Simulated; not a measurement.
# C₂H₆ClNOSi: what the fields show

| atom | x (Å) | y (Å) | z (Å) |
| --- | --- | --- | --- |
| C | -1.3532 | -1.2346 | 0.6508 |
| N | -0.3939 | -0.4694 | -0.1038 |
| C | 0.4416 | 0.4244 | 0.4675 |
| O | 0.4846 | 0.6865 | 1.6594 |
| Si | 1.6756 | 1.3807 | -0.6359 |
| Cl | 1.4367 | 0.7986 | -2.6272 |
| H | -1.1628 | -2.3167 | 0.5667 |
| H | -1.2563 | -0.9389 | 1.7039 |
| H | -2.3835 | -1.0315 | 0.3172 |
| H | -0.3278 | -0.5934 | -1.1079 |
| H | 1.4005 | 2.8363 | -0.5260 |
| H | 3.0613 | 1.0603 | -0.2067 |

Method: RKS PBE0-D4/def2-SVP.

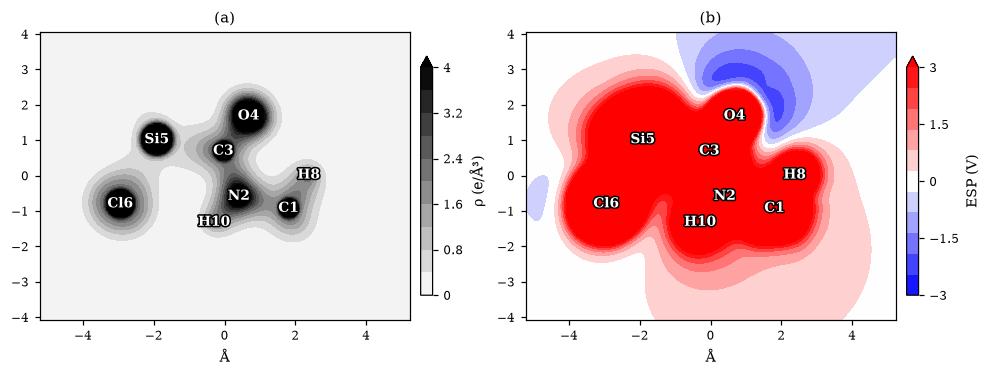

Figure 1. (a) electron density; (b) molecular electrostatic potential on the plane of atoms C1, N2 and C3.

Question: Read the bonding off the picture.

Answer:
- The section cuts through C, N, O, Si, Cl and H sites.
- C–O (1.22 Å): ρ is about 3.2 e/Å³ halfway.
- C–N (1.35 Å): ρ at the midpoint is about 2.4 e/Å³.
- C–Si (1.91 Å): ρ at the midpoint is about 0.94 e/Å³.
- Si–Cl (2.09 Å): ρ is about 0.81 e/Å³ halfway.
- N–H (1.01 Å): the density is about 2.9 e/Å³ at the midpoint.
- In this plane, outside the dense part of the molecule, the potential is most negative (−2.2 V) near O4.

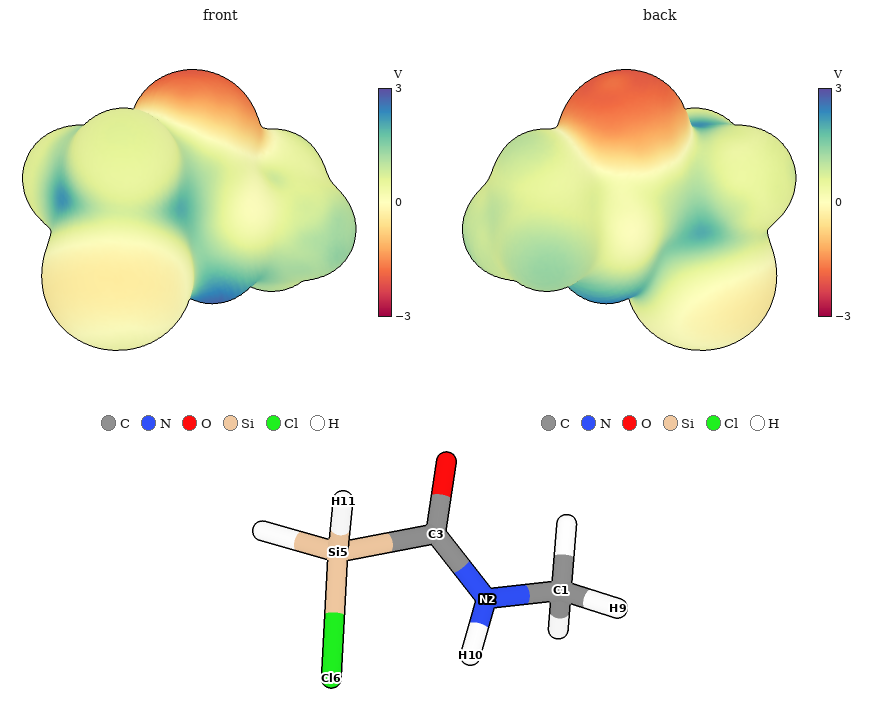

Figure 2. The molecular electrostatic potential painted on the density surface at 0.004 e/bohr³, seen from the front and from behind; red is negative and blue positive. The bare structure is drawn below in the same view.

Question: Which sites attract a positive test charge, and which a negative one?

Answer: A positive charge is drawn to the negative regions and a negative charge to the positive ones. The most negative region (about −2.0 V) lies over O4, the most positive (about +2.6 V) over H10. O4 is a likely acceptor of a hydrogen bond.

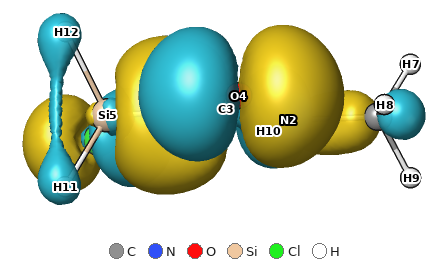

Figure 3. The HOMO at ±0.08 Å⁻³ᐟ² (yellow and cyan are the two phases), seen from one side.

Question: What is the character of this orbital?

Answer: Its weight (Hirshfeld) is mainly on O4 (about 55 %), C3 (about 15 %), Si5 (about 10 %), Cl6 (about 5 %) and N2 (about 5 %). Its energy is −7.12 eV.

The PBE0-D4/def2-SVP relaxation behind this (12 atoms in its input) took 65 s of wall time on 2 threads of Intel Xeon at 2.6 GHz (Ice Lake), with a peak memory of 0.33 GiB. Launch command: `dft run input.yaml --threads 2 --pin off --max-ram 3072MiB --backend cpu --events-out ev --progress --plain --runs-dir out`. The host was shared, so the time is rough. The program was a development build.
